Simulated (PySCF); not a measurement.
# C4H3ClGeO2: what the fields show

```xyz
11

O     0.7297    2.5221   -0.0279
C     0.3645    1.3827   -0.1323
C    -1.0179    0.9101   -0.0608
C    -1.2336   -0.3833    0.2549
Cl   -2.7851   -1.0904    0.3395
C    -0.0613   -1.2509    0.5184
O    -0.0680   -2.2543    1.1754
Ge    1.4795   -0.2896   -0.3462
H    -1.8209    1.6069   -0.2546
H     2.8328   -0.4452    0.2931
H     1.5858   -0.7056   -1.7856
```

Geometry: GFN2-xTB.

Theory: wB97X-D/def2-SVPD, SCF density, gas phase (PySCF 2.14.0).

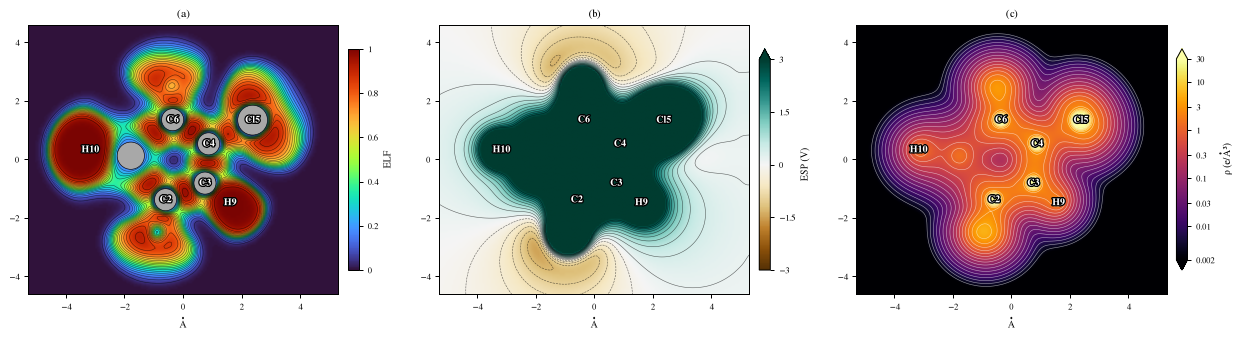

Figure 1. (a) electron localisation function; (b) molecular electrostatic potential; (c) total electron density on the plane of atoms Cl5, C4 and C6. Grey discs cover the atomic cores in the ELF map.

Describe what can be read from this map.

Answer. The plane passes through C, Cl and H nuclei. C–C (1.35 Å): ρ at the midpoint is about 2.2 e/Å³; the ELF peaks at about 0.95 between the atoms: localised, covalent bonding. C–Cl (1.71 Å): ρ at the midpoint is about 1.5 e/Å³; the ELF peaks at about 0.90 between the atoms (a covalent bond). C–H (1.08 Å): ρ is about 2 e/Å³ halfway; the ELF climbs to about 1 towards the hydrogen, as it does in any bond to H: an ordinary covalent bond to hydrogen. C–C (1.46 Å): ρ is about 1.9 e/Å³ halfway; the ELF peaks at about 0.95 between the atoms (a shared electron pair). The ELF also peaks beside O1, Cl5 and O7, away from the bonds: lone-pair regions. In this plane, outside the dense part of the molecule, the potential is most negative (−1.5 V) near O1, which lies off the plane.

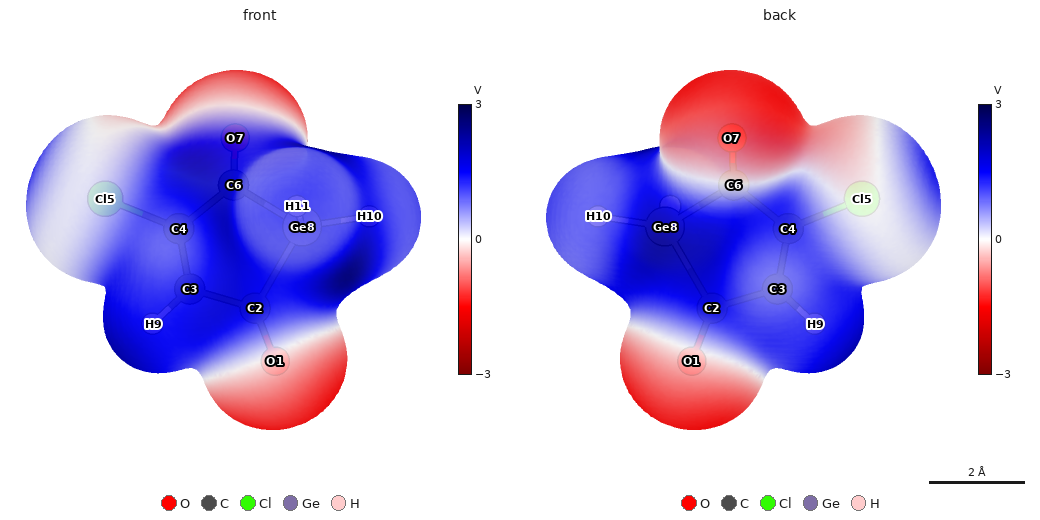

Figure 2. The electrostatic potential painted on the density surface at 0.004 e/bohr³, seen from the front and from behind; the colour scale runs from red (negative) to blue (positive).

Where is the surface potential most negative and most positive?

Answer. The most negative region (about −1.5 V) lies over O1 and O7, the most positive (about +2.5 V) over Ge8. Cl5 shows a σ-hole: about +1.3 V at the tip opposite its bond, against about 0.0 V on its flanks.

Cost: the TDDFT wB97X-D/def2-SVPD run behind this (11 atoms in its input) took 1.8 min of wall time on one thread of Arm Neoverse N1, with a peak memory of 0.93 GiB. The host was shared with other jobs.
